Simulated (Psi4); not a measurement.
# RbLi (SMILES [Li][Rb]): CCSD(T)/def2-SV(P) (core potential, sweep point 1)

What is the vertical singlet–triplet gap of RbLi at CCSD(T)/def2-SV(P) (core potential, sweep point 1)? 

The results are computed with Psi4 1.11.

**1. The molecule**

RbLi has 2 atoms, charge 0, and is taken as a singlet. As SMILES, `[Li][Rb]`. The shape is that of a PBE0-D4/def2-TZVP optimisation.

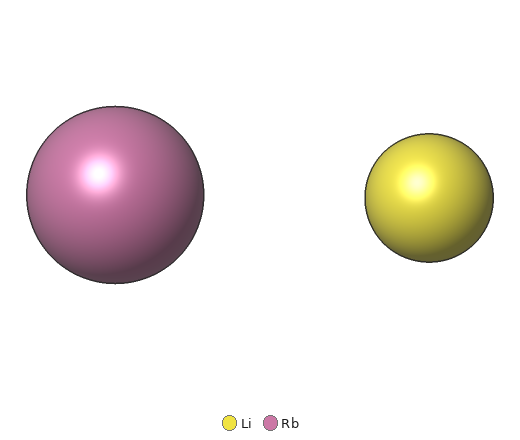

Viewed from a chosen angle; lithium yellow, rubidium pink.

**2. The energy at CCSD(T)/def2-SV(P) (core potential, sweep point 1)**

calc.py

```python
import psi4

psi4.set_memory('1600 MB')
psi4.set_num_threads(1)
psi4.set_output_file('lirb.out', False)

molecule = psi4.geometry("""
Li     0.000000     0.000000    -0.201360
Rb     0.000000     0.000000     3.351730
symmetry c1
""")

psi4.set_options({
    'basis': 'def2-SV(P)',
    'puream': True,
    'scf_type': 'pk',
    'num_frozen_docc': 0,
})

energy_value, wavefunction = psi4.energy('ccsd(t)', return_wfn=True)
print(f'ccsd(t) energy: {energy_value:.10f} Eh')
```

The run is started by

```console
python calc.py
```

lirb.out:

```text
[...]
    !!!  WARNING: ECP capability is in beta. Please check occupations closely.  !!!
[...]
  Running in c1 symmetry.
[...]
  Nuclear repulsion =    4.021227913756759
[...]
  Multiplicity = 1
[...]
  Nalpha       = 6
  Nbeta        = 6
[...]
    Number of basis functions: 33
[...]
   @RHF iter   1:   -31.14814538731022   -6.56511e-01   5.51083e-03 DIIS/ADIIS
[...]
   @RHF iter  10:   -31.22548058641982   -5.12301e-12   4.11770e-09 DIIS
[...]
    Orbital Energies [Eh]
    ---------------------
    Doubly Occupied:
       1A     -2.442219     2A     -1.577752     3A     -0.810139
       4A     -0.810139     5A     -0.809052     6A     -0.146583
[...]
  @RHF Final Energy:   -31.22548058641982
   => Energetics <=
    Nuclear Repulsion Energy =              4.0212279137567588
    One-Electron Energy =                 -57.3016499064356140
    Two-Electron Energy =                  22.0549414062590294
    Total Energy =                        -31.2254805864198239
[...]
 Multipole Moments:
 ------------------------------------------------------------------------------------
     Multipole            Electronic (a.u.)      Nuclear  (a.u.)        Total (a.u.)
 ------------------------------------------------------------------------------------
 L = 1.  Multiply by 2.5417464519 to convert [e a0] to [Debye]
 Dipole X            :         -0.0000000            0.0000000           -0.0000000
 Dipole Y            :         -0.0000000            0.0000000           -0.0000000
 Dipole Z            :         15.8440891          -13.9937500            1.8503390
 Magnitude           :                                                    1.8503390
[...]
      * MP2 total energy                      =  -31.296734964263802
[...]
      * CCSD total energy                     =  -31.311299022105938
[...]
      * CCSD(T) total energy                  =  -31.313189548088189
```

On the terminal:

```text
ccsd(t) energy: -31.3131895481 Eh
```

It took 4.5 s on 1 thread of Intel Xeon at 2.70GHz, shared host; peak memory 0.2 GiB.

**3. The triplet at the same level**

lirb.py

```python
import psi4

psi4.set_memory(1600000000)
psi4.set_num_threads(1)
psi4.set_output_file('lirb.out', False)

mol = psi4.geometry("""
0 3
Li     0.000000     0.000000    -0.201360
Rb     0.000000     0.000000     3.351730
symmetry c1
""")

options = {'basis': 'def2-SV(P)', 'reference': 'uhf', 'puream': True, 'scf_type': 'pk', 'num_frozen_docc': 0, 'maxiter': 100}
psi4.set_options(options)

E = psi4.energy('ccsd(t)')
print(f'total energy {E:.8f} hartree = {E * 27.211386:.5f} eV')
```

The run is started by

```console
python lirb.py
```

lirb.out:

```text
[...]
    !!!  WARNING: ECP capability is in beta. Please check occupations closely.  !!!
[...]
  Running in c1 symmetry.
[...]
  Nuclear repulsion =    4.021227913756759
[...]
  Multiplicity = 3
[...]
  Nalpha       = 7
  Nbeta        = 5
[...]
    Number of basis functions: 33
[...]
   @UHF iter   1:   -31.18891178073323   -6.97277e-01   4.46238e-03 DIIS/ADIIS
[...]
   @UHF iter  14:   -31.21529696372684   -2.90967e-12   8.14297e-09 DIIS
[...]
   @S^2 Observed:                2.000327732E+00
[...]
    Orbital Energies [Eh]
    ---------------------
    Alpha Occupied:
       1A     -2.491185     2A     -1.586432     3A     -0.819255
       4A     -0.816659     5A     -0.816659     6A     -0.222560
       7A     -0.127150
    Alpha Virtual:
       8A      0.007937     9A      0.007937    10A      0.013059
      11A      0.046069    12A      0.046069    13A      0.048855
      14A      0.065699    15A      0.068177    16A      0.068177
      17A      0.107882    18A      0.131278    19A      0.131278
      20A      0.157776    21A      0.389667    22A      0.389667
      23A      0.392819    24A      0.392819    25A      0.403766
[...]
  @UHF Final Energy:   -31.21529696372684
   => Energetics <=
    Nuclear Repulsion Energy =              4.0212279137567588
    One-Electron Energy =                 -57.0947106060018541
    Two-Electron Energy =                  21.8581857285182508
    Total Energy =                        -31.2152969637268427
  UHF NO Occupations:
  HONO-2 :    5  A 1.9999351
  HONO-1 :    6  A 1.0000000
[...]
 Multipole Moments:
 ------------------------------------------------------------------------------------
     Multipole            Electronic (a.u.)      Nuclear  (a.u.)        Total (a.u.)
 ------------------------------------------------------------------------------------
 L = 1.  Multiply by 2.5417464519 to convert [e a0] to [Debye]
 Dipole X            :         -0.0000187            0.0000000           -0.0000187
 Dipole Y            :         -0.0000046            0.0000000           -0.0000046
 Dipole Z            :         13.8547138          -13.9937500           -0.1390363
 Magnitude           :                                                    0.1390363
[...]
      * MP2 total energy                      =  -31.273781519740968
[...]
      * CCSD total energy                     =  -31.281493769029467
[...]
      * CCSD(T) total energy                     =  -31.282672976284687
```

Standard output:

```text
total energy -31.28267298 hartree = -851.24489 eV
```

It took 6.3 s on 1 thread of Intel Xeon at 2.70GHz, shared host; peak memory 0.2 GiB.

**4. Summary of results**

Level: CCSD(T)/def2-SV(P) (core potential, sweep point 1).

| quantity | value |
| --- | --- |
| singlet: total energy | -31.31319 Eh |
| singlet: HOMO energy (Hartree–Fock orbitals) | -3.99 eV |
| singlet: LUMO energy (Hartree–Fock orbitals) | 0.01 eV |
| singlet: HOMO–LUMO gap (Hartree–Fock orbitals) | 4.00 eV |
| singlet: correlation energy | -87.7 mEh |
| singlet: (T) correction | -1.89 mEh |
| singlet: T1 diagnostic | 0.015 |
| triplet: total energy | -31.28267 Eh |
| triplet: HOMO energy (Hartree–Fock orbitals) (highest over α and β) | -3.46 eV |
| triplet: LUMO energy (Hartree–Fock orbitals) (lowest over α and β) | 0.01 eV |
| triplet: correlation energy | -67.4 mEh |
| triplet: (T) correction | -1.18 mEh |
| triplet: ⟨S²⟩ of the reference determinant | 2.000 |
| triplet: T1 diagnostic | 0.019 |
| vertical energy of the triplet above the singlet | 0.830 eV |

What this shows: At this shape the triplet lies 0.83 eV (19.1 kcal/mol) above the singlet. The triples (singlet) make up 2.2 % of the correlation energy. The triples (triplet) make up 1.8 % of the correlation energy.
